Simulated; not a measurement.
WH₃F₅: nudged elastic band (part 2 of 2)

WH₃F₅; RKS B3LYP/def2-SVP. It belongs to a series of runs on one base structure; here: band between the two ends.

Geometry of the input (Å):
```
W  0.0444  0.1567  -0.1622
F  0.1079  0.9837  1.5025
F  1.8940  0.3182  -0.0462
H  0.2308  1.7648  -0.6552
F  -1.4563  -0.6149  0.6271
F  0.5512  -1.4168  -1.0250
F  -1.0682  0.3953  -1.6326
H  1.1271  -2.2795  1.7209
H  0.8657  -1.8452  2.2880
```

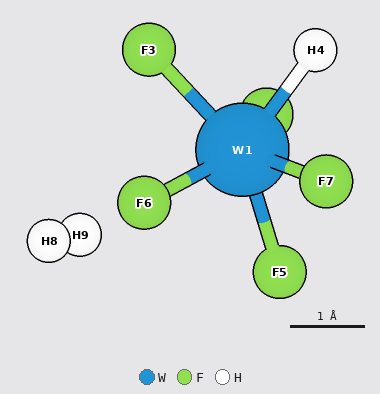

Fig. 1: The starting structure (ball-and-stick view, seen at a tilt; atoms are numbered from 1 in the order of the input). Sticks mark near contacts.

### The program's output, continued
```
NEB iter  41: max|band force component| = 1.111e-1 eV/Å  barrier→ = 1.5406 eV  barrier← = 0.5631 eV  CI = image 5  Δτ_max = 0.0326 Å  (222 SCF iters)
the calculation of the forces begins
reference -15452.39633212 eV, -567.8650911951 hartree; 31, 31 occupied and 86, 86 virtual orbitals, 1215 factors
1213 factors; integrals over basis functions are off by at most 9.6e-4 eV
mean field -15452.07970657 eV, -567.8534554208 hartree, gradient 1.6e-5 eV, S^2 0.000000; 1 other end points of the search recorded, 0 dependent functions left out
the calculation of the forces begins
reference -15452.08002511 eV, -567.8534671269 hartree; 31, 31 occupied and 86, 86 virtual orbitals, 1213 factors
NEB iter  42: max|band force component| = 1.848e-2 eV/Å  barrier→ = 1.5406 eV  barrier← = 0.5631 eV  CI = image 5  Δτ_max = 0.0000 Å  (438 SCF iters)
```

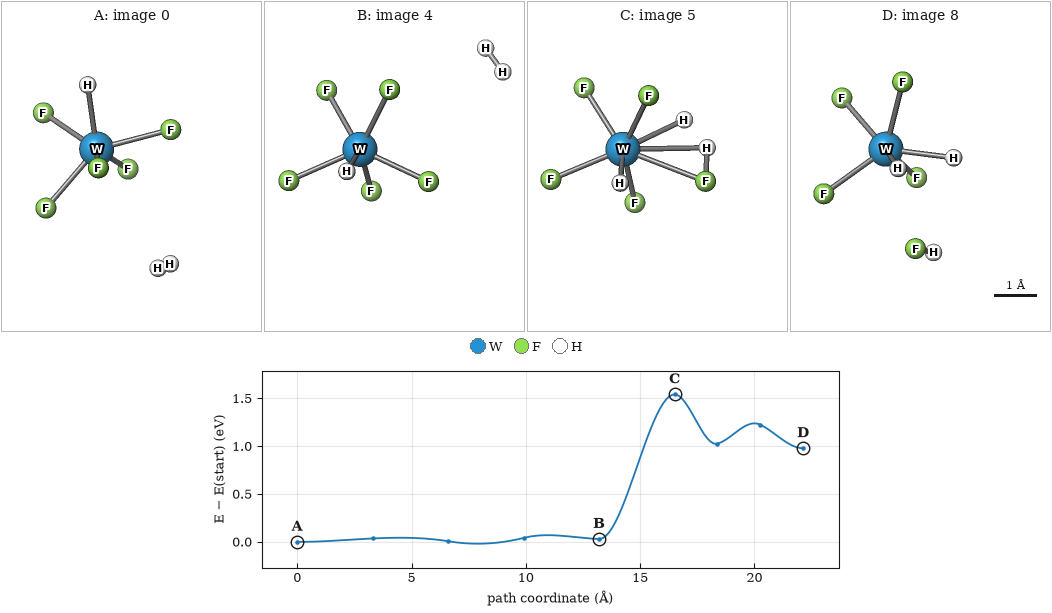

Fig. 2: Images of the last band (counted from 0; ball-and-stick, seen at a tilt) above the energy along the path; the line is a cubic interpolation that uses the forces. The highest image is number 5, 1.541 eV above the start and 0.563 eV above the end (the climbing image); the end lies 0.977 eV above the start. The path is 22.13 Å long. The band converged in 42 iterations.

```
Total energy: -15452.08002511 eV, -567.8534671269 hartree
Atom 0 at    -0.003107    -0.172508    -0.002353 Å, force     0.000001     0.000003     0.000001 eV/Å
Atom 1 at     0.804360    -0.220840     2.011144 Å, force    -0.000000    -0.000002    -0.000001 eV/Å
Atom 2 at     1.549295     0.843652    -0.209738 Å, force     0.000000    -0.000001    -0.000001 eV/Å
Atom 3 at    -0.390903     1.276451     0.771984 Å, force    -0.000001    -0.000001     0.000000 eV/Å
Atom 4 at    -1.656619     0.307471    -0.734141 Å, force    -0.000001     0.000001     0.000001 eV/Å
Atom 5 at    -0.975846    -1.521261     0.820946 Å, force     0.000000    -0.000002    -0.000001 eV/Å
Atom 6 at     0.361337    -0.582757    -1.781473 Å, force    -0.000001     0.000001     0.000000 eV/Å
Atom 7 at     1.322705    -1.449293     0.396198 Å, force     0.000000     0.000001     0.000001 eV/Å
Atom 8 at     1.285479    -1.018816     1.344633 Å, force     0.000001     0.000000    -0.000000 eV/Å
Dipole moment:     0.109000    -0.090734     0.143988 e Å
this run last wrote the band of iteration 42 to [file]
```

### The last band as extended XYZ (Å, eV, eV/Å)
```
9
Properties=species:S:1:pos:R:3:forces:R:3 image=0 energy=-15453.62028
W     0.0444    0.1567   -0.1622    0.0006   0.0090   0.0033
F     0.1079    0.9837    1.5025   -0.0018   0.0016  -0.0017
F     1.8940    0.3182   -0.0462   -0.0004  -0.0021   0.0018
H     0.2308    1.7648   -0.6552    0.0032  -0.0014   0.0002
F    -1.4563   -0.6149    0.6271   -0.0023  -0.0001   0.0002
F     0.5512   -1.4168   -1.0250   -0.0008  -0.0003  -0.0014
F    -1.0682    0.3953   -1.6326   -0.0013  -0.0046  -0.0008
H     1.1271   -2.2795    1.7209    0.0054  -0.0041  -0.0068
H     0.8657   -1.8452    2.2880   -0.0027   0.0021   0.0051
9
Properties=species:S:1:pos:R:3:forces:R:3 image=1 energy=-15453.58509
W    -0.3453    0.4055   -0.1150    0.0017   0.0048  -0.0002
F    -0.7771    1.7635    1.0780   -0.0051   0.0074  -0.0065
F     1.2306    0.3757    0.8712   -0.0021  -0.0028   0.0020
H     0.4762    1.6904   -0.8516    0.0097  -0.0038   0.0063
F    -2.1876    0.1569   -0.0101    0.0001  -0.0068   0.0015
F     0.0096   -1.4261   -0.1368    0.0138   0.0029   0.0066
F    -0.5865    0.2023   -1.9464   -0.0140   0.0015  -0.0052
H     2.0030   -2.6720    1.6264   -0.0013  -0.0060  -0.0054
H     2.4738   -3.0343    2.1014   -0.0027   0.0028   0.0009
9
Properties=species:S:1:pos:R:3:forces:R:3 image=2 energy=-15453.61424
W    -0.1394    0.2162    0.0484   -0.0005  -0.0053  -0.0050
F    -0.1070    0.3888    1.9021    0.0011  -0.0222   0.0078
F     1.4940    1.0786    0.2546   -0.0007   0.0085  -0.0120
H    -0.3710    1.4854   -1.0467   -0.0038   0.0007  -0.0010
F    -1.9192    0.7294    0.2035   -0.0064   0.0104   0.0071
F    -0.8244   -1.5194    0.0893   -0.0230   0.0219  -0.0232
F     0.6926   -0.4826   -1.4626    0.0138  -0.0229   0.0225
H     1.9841   -1.9905    1.4920    0.0106  -0.0005  -0.0024
H     1.4870   -2.4438    1.1366    0.0089   0.0094   0.0063
9
Properties=species:S:1:pos:R:3:forces:R:3 image=3 energy=-15453.57938
W    -0.5365    0.2201   -0.0888    0.0089  -0.0082   0.0072
F    -0.4902   -0.0678    1.7480    0.0113  -0.0201   0.0170
F     1.0838    1.0973    0.1649   -0.0262   0.0241   0.0060
H    -0.6581    1.6929   -0.9124    0.0159  -0.0270  -0.0820
F    -2.2739    0.7239    0.3450   -0.0292   0.0144   0.1300
F    -1.4012   -0.4147   -1.6041    0.0194   0.0330  -0.1254
F     0.5428   -1.2447   -0.4977    0.0101  -0.0215   0.0523
H     2.9320   -2.3983    1.3817   -0.0098   0.0143   0.0086
H     3.0979   -2.1466    2.0806   -0.0004  -0.0089  -0.0138
9
Properties=species:S:1:pos:R:3:forces:R:3 image=4 energy=-15453.59118
W    -0.4190    0.2679   -0.0334   -0.0033  -0.0048   0.0078
F    -0.1816    0.5073    1.7955    0.0091  -0.0055  -0.0023
F     1.2977    0.9768   -0.1022    0.0012   0.0041  -0.0031
H    -0.7926    1.9153    0.0916   -0.0012  -0.0028   0.0010
F    -1.9209    0.5474   -1.0925    0.0057  -0.0004  -0.0023
F    -1.3566   -1.2113    0.6037   -0.0022   0.0003   0.0011
F     0.2419   -0.6533   -1.5116    0.0048  -0.0019   0.0022
H     2.8295   -2.5824    1.0980   -0.0100   0.0076  -0.0048
H     2.5983   -2.3054    1.7681   -0.0041   0.0034   0.0004
9
Properties=species:S:1:pos:R:3:forces:R:3 image=5 energy=-15452.07971
W    -0.0031   -0.1725   -0.0024    0.0000   0.0000   0.0000
F     0.8044   -0.2208    2.0111    0.0000   0.0000   0.0000
F     1.5493    0.8437   -0.2097    0.0000   0.0000   0.0000
H    -0.3909    1.2765    0.7720    0.0000   0.0000   0.0000
F    -1.6566    0.3075   -0.7341    0.0000   0.0000   0.0000
F    -0.9758   -1.5213    0.8209    0.0000   0.0000   0.0000
F     0.3613   -0.5828   -1.7815    0.0000   0.0000   0.0000
H     1.3227   -1.4493    0.3962    0.0000   0.0000   0.0000
H     1.2855   -1.0188    1.3446    0.0000   0.0000   0.0000
9
Properties=species:S:1:pos:R:3:forces:R:3 image=6 energy=-15452.59473
W     0.0501   -0.1741   -0.3055   -0.0103   0.0010   0.0255
F     1.3421   -0.4025    2.0933   -0.0176   0.0057  -0.0091
F     1.6013    0.8461   -0.3453   -0.0118   0.0037   0.0241
H    -0.2538    1.0076    0.8719   -0.0253   0.0098   0.0067
F    -1.7576   -0.0895   -0.7849    0.0018   0.0294  -0.0190
F    -0.7082   -1.3304    0.9865   -0.0314  -0.0042  -0.0024
F     0.2295   -0.0151   -2.1587    0.0190  -0.0342   0.0269
H     1.1283   -1.4867   -0.2511    0.0055  -0.0067   0.0371
H     0.6651   -0.8932    2.5110    0.0700  -0.0044  -0.0899
9
Properties=species:S:1:pos:R:3:forces:R:3 image=7 energy=-15452.39602
W     0.2207   -0.1084   -0.2144    0.0066   0.0028   0.0027
F     0.5985   -0.3506    2.0885   -0.0528  -0.0081   0.0039
F     1.7414    0.8789   -0.6768   -0.0031  -0.0044  -0.0355
H     0.1085    1.3115    0.6708    0.0365   0.0093  -0.0105
F    -1.6311    0.1057    0.1334    0.0121   0.0220   0.0428
F    -0.3822   -1.8280    0.5232    0.0315  -0.0230  -0.0311
F    -0.1429   -0.1624   -2.0134   -0.0250  -0.0200   0.0065
H     1.5304   -1.1443    0.0802    0.0207   0.0388   0.0350
H     0.2535   -1.2403    2.0258   -0.0265  -0.0174  -0.0138
9
Properties=species:S:1:pos:R:3:forces:R:3 image=8 energy=-15452.64283
W     0.2209   -0.0938   -0.2333    0.0284  -0.0257  -0.0207
F    -0.0677   -0.6996    2.1617   -0.0086   0.0106   0.0071
F     1.4563    0.8222   -1.2790   -0.0069   0.0003  -0.0023
H     0.7628    1.1401    0.7947   -0.0055  -0.0007   0.0079
F    -1.4049    0.5641    0.3798   -0.0130   0.0080   0.0111
F     0.1189   -1.9528    0.0744    0.0067   0.0173  -0.0015
F    -0.4995   -0.3341   -1.9739    0.0010   0.0010   0.0063
H     1.6827   -0.3538    0.5902   -0.0049  -0.0095  -0.0015
H     0.0272   -1.6303    2.1027    0.0028  -0.0013  -0.0063
```

### Key numbers

| quantity | value |
| --- | --- |
| outcome | converged |
| highest image above the start | 1.541 eV |
| highest image above the end | 0.563 eV |
| wall time | 11 min (CPU time 40 min) |
| peak memory | 0.3 GiB |

### Remarks

Whether the highest image is a saddle point, and of what order, was not checked.

Hardware used: 4 threads of Arm Neoverse V1. The host was shared with other jobs. The program was a development build.
